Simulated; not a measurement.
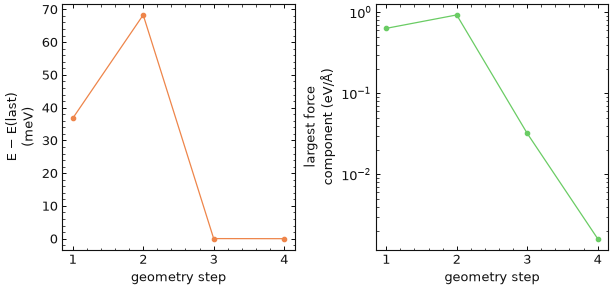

History of a geometry optimisation.

```
crystal:
  periodic: [false, false, false]
  atoms:
    - {symbol: Al, position_ang: [-1.533099, -0.610089, 0.200875]}
    - {symbol: F, position_ang: [-1.475777, -0.558016, 1.857650]}
    - {symbol: H, position_ang: [-1.750885, -2.018296, -0.478842]}
    - {symbol: H, position_ang: [-1.700754, 0.778988, -0.543189]}
basis:
  gaussian: {orbitals: def2-TZVP}
hamiltonian: {xc: pbe0, dispersion: d4}
relax: {f_tol: 0.005, max_steps: 200}
```

Launched with:
```bash
dft run in.yaml --threads 2 --pin off --events-out ev --progress --plain --max-ram 4352MiB
```

> How did it end, and what did it gain?

The optimisation met its thresholds at geometry 4, counting the start as the first. The energy fell by about 37 meV from the first step to the last, with a rise at step 2. The largest force on an atom goes from about 0.63 eV/Å at the start to 1.6 × 10⁻³ eV/Å at the end.

Cost: the PBE0-D4/def2-TZVP relaxation behind this (4 atoms in its input) took 3.8 s on 2 threads of Intel Xeon Platinum 8259CL. The host was shared, and the program was a development build.
